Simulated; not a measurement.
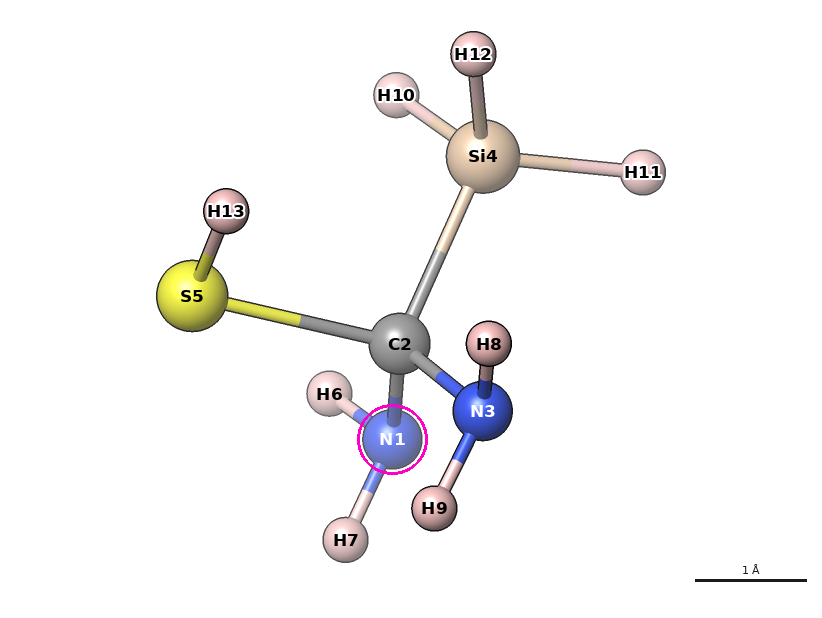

Orthographic view. Distant atoms are faded towards the background colour. The geometry was computed by an optimisation with PBE-D4/def2-SVP. No frequency run is at hand to confirm it as a minimum.

Q: Name the neighbours of the circled atom.

A: The circled atom is N1; it is bonded to C2, H6, H7.

Q: Of Si4 and H10, which is nearer the viewer?

A: Si4; the bond to H10 points away from the viewer, so it looks shorter than its 1.50 Å.

Q: What is the shortest path along bonds from the circled atom to H9?

A: N1–C2–N3–H9, 3 bonds; through space the two are 2.60 Å apart.

The calculation behind this (13 atoms in its input) took 16 s of wall time on 4 threads of Arm Neoverse V1. The host was shared with other jobs. The program was a development build.
